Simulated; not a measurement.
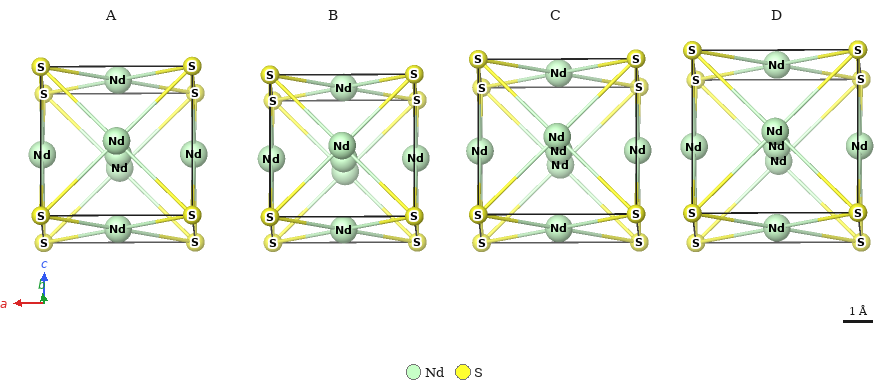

4 geometries from one relaxation of a crystal of Nd₄S (a generated structure, set up in Pm-3m) (coarse preliminary run), in shuffled order. The picture is a ball-and-stick view of the cell of the calculation, seen from a free direction.

These are results of DFT PBE, scalar-relativistic, plane waves, PAW; 4f electrons in the core of a trivalent norm-conserving potential, not measurements. Set-up: plane-wave cutoff 660 eV; k-point mesh 4 × 4 × 4; occupations gaussian; smearing width 0.1 eV; no spin polarisation; cell and atoms relaxed; force threshold 0.04 eV/Å; at most 70 steps.

> Order the frames from highest to lowest energy.

B, A, C, D. They are steps 0, 1, 2, 8, at +649 meV per atom, +230 meV per atom, +63.5 meV per atom relative to the last. The atoms keep their places relative to the cell (all moves are under 0.005 Å). Cell: a = b = c 5.043 → 5.780 Å (+14.6 %). Volume +50.6 %. Near-neighbour distances that change, for instance: Nd–S 3.566 → 4.087 Å, Nd–Nd 3.566 → 4.087 Å, Nd–Nd 2.521 → 2.890 Å. The space group stays Pm-3m (No. 221). The energy falls by 649 meV per atom in 6 accepted moves (8 points after the start). All forces vanish by symmetry, so only the cell relaxes. The pressure goes from 25.05 to 0.11 GPa. At 2 points the geometry stayed and the basis and grid were re-selected for the new cell (energy shift of 11.7 meV per atom at most each time).

Time and hardware: the PBE cell relaxation behind this (5 atoms in its input) took 55 s of wall time on one thread of Arm Neoverse V1, with a peak memory of 0.47 GiB. The command was `dft run input.yaml --threads 1 --pin off --max-ram 2560MiB --backend cpu --events-out ev --progress --plain --runs-dir out`. The host was shared, so the time is rough. The program was a development build.
